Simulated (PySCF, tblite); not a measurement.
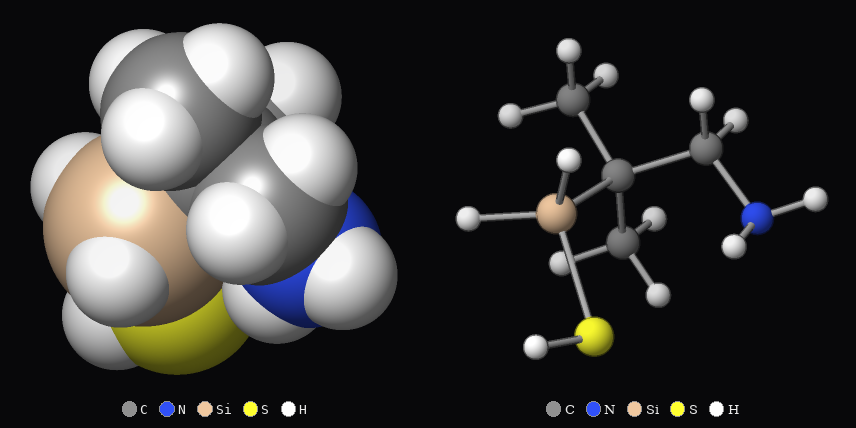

Both panels show the same species.

Computed geometry: GFN2-xTB optimisation. A GFN2-xTB frequency run at this geometry shows a minimum.

Question: Give the formula.

Answer: C₄H₁₃NSSi, 20 atoms: 4 carbon, 13 hydrogen, 1 nitrogen, 1 sulfur and 1 silicon.

Question: How many bonds of each kind are drawn?

Answer: 8 C–H, 3 C–C, 2 N–H, 2 Si–H, 1 C–N, 1 C–Si, 1 S–Si, 1 S–H.

More results for the same structure follow; atom numbers are the same in all pictures, views and colours differ.

## Geometry

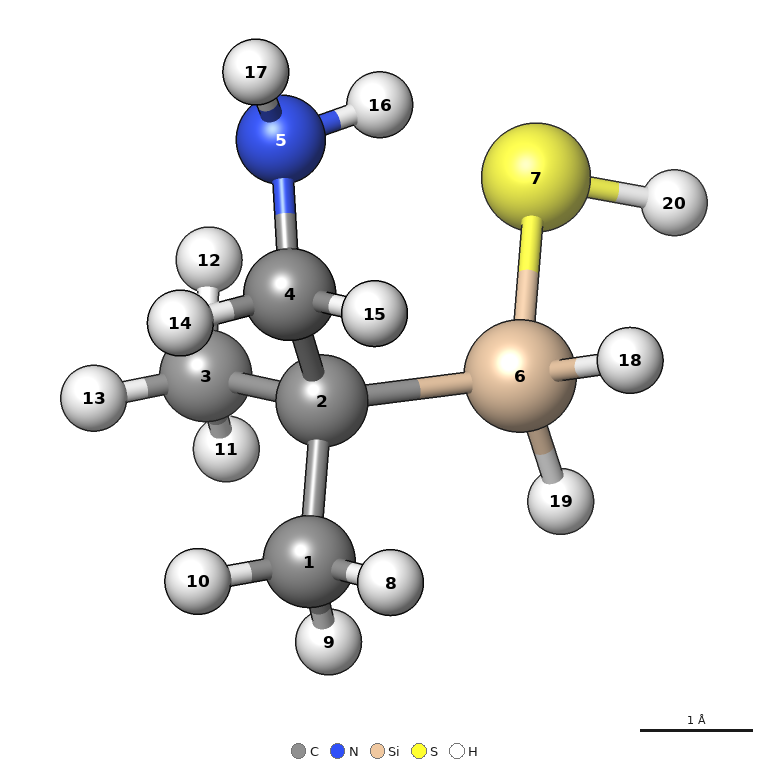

A GFN2-xTB frequency run at this geometry shows a minimum.

Give the bond lengths. Leave out bonds to hydrogen.

```csv
bond,length (Å),order
C1–C2,1.530,single
C2–C3,1.529,single
C2–C4,1.537,single
C2–Si6,1.911,single
C4–N5,1.451,single
Si6–S7,2.154,single
```

## Electronic properties

A GFN2-xTB frequency run at this geometry shows a minimum. Method: PBE0/pcSseg-1, gas phase (PySCF 2.14.0).

Question: Give the HOMO energy (Kohn–Sham orbital) at this level.

Answer: −6.79 eV.

Question: Estimate the dipole moment.

Answer: 2.11 D.

Question: What is the LUMO energy (Kohn–Sham orbital)?

Answer: 0.50 eV.

## NMR shielding

The questions are on isotropic NMR shieldings of the H atoms. A GFN2-xTB frequency run at this geometry shows a minimum. Properties computed with GIAO PBE0/pcSseg-1 NMR shielding, non-relativistic, gas phase (PySCF 2.14.0).

List the isotropic NMR shieldings of the H atoms.

```
atom  σ (ppm)
  H8    30.69
  H9    30.61
 H10    30.87
 H11    30.74
 H12    29.11
 H13    31.09
 H14    29.37
 H15    28.24
 H16    31.08
 H17    30.87
 H18    26.92
 H19    27.04
 H20    31.77
```

## Charges

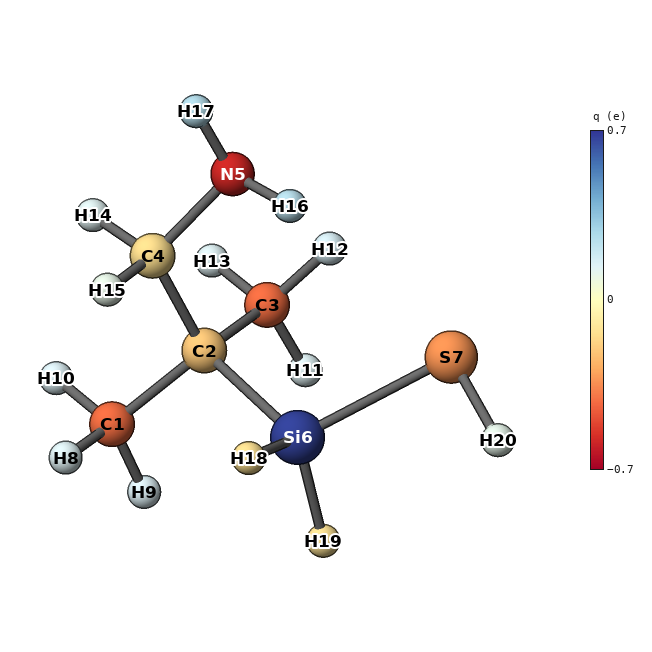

Atoms are coloured by their IAO charges. A GFN2-xTB frequency run at this geometry shows a minimum. Properties computed with PBE0/pcSseg-1, gas phase (PySCF 2.14.0).

Give the IAO charges atom by atom.

| atom | value (e) |
| --- | --- |
| C1 | −0.41 |
| C2 | −0.20 |
| C3 | −0.41 |
| C4 | −0.14 |
| N5 | −0.58 |
| Si6 | 0.66 |
| S7 | −0.33 |
| H8 | 0.13 |
| H9 | 0.14 |
| H10 | 0.14 |
| H11 | 0.13 |
| H12 | 0.16 |
| H13 | 0.14 |
| H14 | 0.13 |
| H15 | 0.10 |
| H16 | 0.24 |
| H17 | 0.25 |
| H18 | −0.13 |
| H19 | −0.12 |
| H20 | 0.11 |

## Quadrupole coupling

A GFN2-xTB frequency run at this geometry shows a minimum. Electric field gradients from the ground-state density, PBE0/pcSseg-1 (PySCF 2.14.0), non-relativistic apart from any core potentials.

Give the largest field-gradient component, the quadrupole coupling constant and the asymmetry for 14N at N5 (Q = 20.44 mb), 33S at S7 (Q = −67.81 mb).

```csv
atom,V_zz (a.u.),e²qQ/h (MHz),η
N5,−1.151,−5.53,0.13
S7,−2.130,33.9,0.79
```

The geometry is semi-empirical. Around Si such bond lengths and angles can be off by a tenth of an ångström or more and by several degrees, and values that hang on the shape move with them.

Wall times with 20 atoms in the input: PBE0/pcSseg-1 NMR shielding in PySCF, 58 s, on one thread of Arm Neoverse N1. The hosts were shared with other jobs.
